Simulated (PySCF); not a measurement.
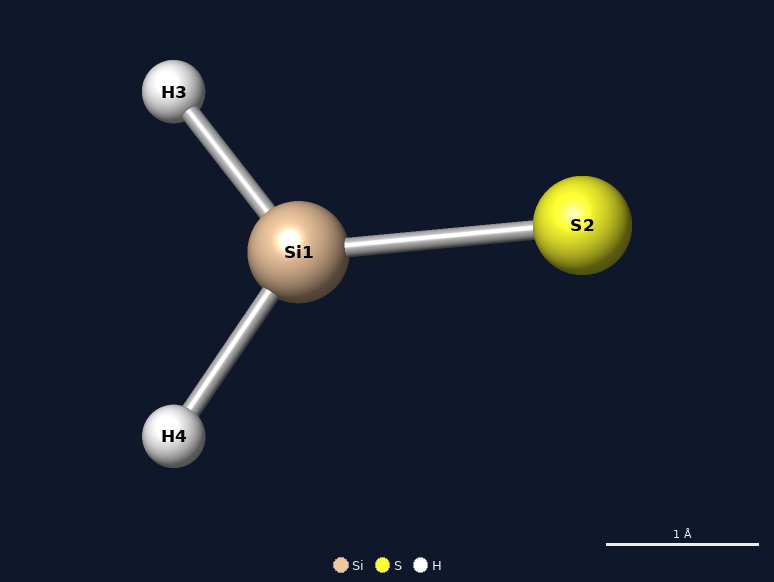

Atoms carry their numbers in the input. Computed geometry: PBE0-D4/def2-TZVP optimisation. No frequency run is at hand to confirm it as a minimum.

Give these bond angles: S2–Si1–H3, H3–Si1–H4.

| angle | degrees |
| --- | --- |
| S2–Si1–H3 | 125.0 |
| H3–Si1–H4 | 109.9 |

The PBE0-D4/def2-TZVP relaxation behind this (4 atoms in its input) needed 7.3 s (wall time) on 4 threads of Arm Neoverse V1. The host was shared, so the time is rough.
